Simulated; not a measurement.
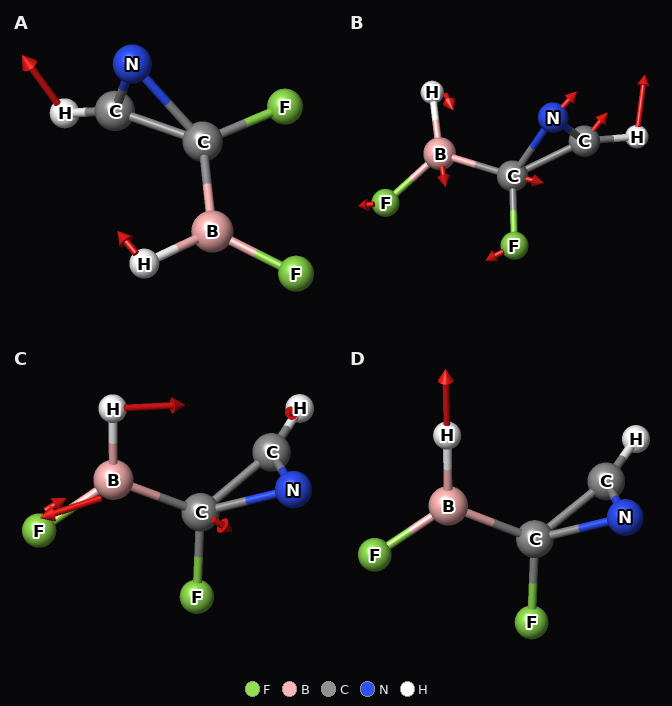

4 normal modes of one molecule or complex, as arrows. Harmonic vibrations computed with RKS PBE0-D4/def2-TZVP at a stationary point of the same level.

Match the panels to the wavenumbers 512 cm⁻¹, 1032 cm⁻¹, 1414 cm⁻¹, 2641 cm⁻¹.

Answer. A: 1032 cm⁻¹
B: 512 cm⁻¹, angle bending
C: 1414 cm⁻¹
D: 2641 cm⁻¹, B–H stretching

The PBE0-D4/def2-TZVP vibrational analysis behind this (8 atoms in its input) took 1.9 min on 2 threads of Intel Xeon 6975P-C. The host was shared, and the program was a development build.
